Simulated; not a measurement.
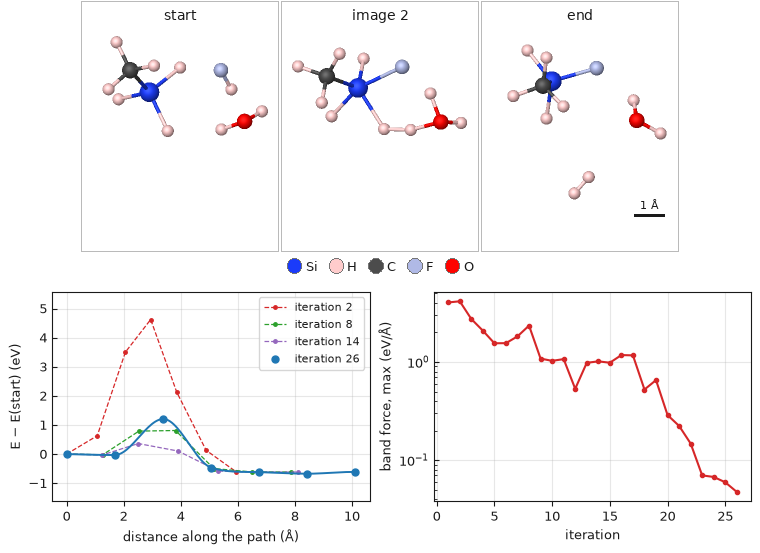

A nudged-elastic-band calculation for CH₉FOSi. Images are numbered from 0 (start) to 6 (end). The plot follows the band through its iterations. Style: ball-and-stick. Shown from a free direction.

All numbers below come from RKS PBE0-D4/def2-SVP.

Input file:
```yaml
crystal:
  periodic: [false, false, false]
  atoms:
    - {symbol: Si, position_ang: [-0.759792, -0.819864, 0.900601]}
    - {symbol: H, position_ang: [0.376161, -0.113783, 1.578645]}
    - {symbol: H, position_ang: [-0.152051, -1.864803, 0.031380]}
    - {symbol: H, position_ang: [-1.530070, -1.497699, 1.976729]}
    - {symbol: C, position_ang: [-1.791273, 0.382463, -0.075406]}
    - {symbol: H, position_ang: [1.546074, 0.927495, -1.388331]}
    - {symbol: F, position_ang: [0.893655, 1.236804, -2.002396]}
    - {symbol: H, position_ang: [1.964719, 0.091765, 0.529374]}
    - {symbol: O, position_ang: [2.518435, 0.301202, -0.233642]}
    - {symbol: H, position_ang: [-2.625470, -0.134199, -0.555654]}
    - {symbol: H, position_ang: [-2.199780, 1.159351, 0.574525]}
    - {symbol: H, position_ang: [-1.182467, 0.854971, -0.849749]}
    - {symbol: H, position_ang: [2.941759, -0.523702, -0.486075]}
basis:
  gaussian: {orbitals: def2-SVP}
hamiltonian: {xc: pbe0, dispersion: d4}
neb:
  images: 5
  climbing: true
  max_iterations: 40
  initial_path: idpp
  final_atoms:
    - {symbol: Si, position_ang: [-0.909775, -1.191150, -0.478528]}
    - {symbol: H, position_ang: [1.149153, 0.413038, 2.720964]}
    - {symbol: H, position_ang: [-1.978848, -2.013859, -1.098518]}
    - {symbol: H, position_ang: [-0.413761, -1.853656, 0.751976]}
    - {symbol: C, position_ang: [-1.444594, 0.552086, -0.177672]}
    - {symbol: H, position_ang: [1.709274, 0.209748, -1.037768]}
    - {symbol: F, position_ang: [0.321196, -1.190250, -1.530399]}
    - {symbol: H, position_ang: [1.340767, 0.551136, 2.010696]}
    - {symbol: O, position_ang: [1.970803, 0.921786, -0.444376]}
    - {symbol: H, position_ang: [-2.237432, 0.575421, 0.575383]}
    - {symbol: H, position_ang: [-0.603700, 1.148467, 0.183462]}
    - {symbol: H, position_ang: [-1.829737, 1.009253, -1.091866]}
    - {symbol: H, position_ang: [2.926554, 0.867979, -0.383354]}
```

Launched with:
```bash
dft run in.yaml --threads 8 --pin off --events-out ev --progress --plain --max-ram 19148MiB
```

Q: Did the band converge, and can the barrier be trusted?

A: The run is converged, with reservations. The band converged in 26 iterations. The largest component of the band force went from 4 to 0.047 eV/Å. The climbing image converged on the top of the path. The largest force component is 0.25 eV/Å at the start and 0.91 eV/Å at the end; unless such forces sit on atoms held in place, that end is no minimum, and the barrier measured from it can be far off. The first iteration put the highest image at 6.63 eV. The highest point, image 2, lies 1.20 eV above the start and 1.82 eV above the end; the end is at −0.61 eV relative to the start. Image 5 lies below both ends, at −0.67 eV, so an end isn't at the bottom of its valley.

A run of the calculation behind this (13 atoms in its input) took 3.4 min of wall time on 8 threads of Arm Neoverse N1. The host was shared, and the program was a development build.
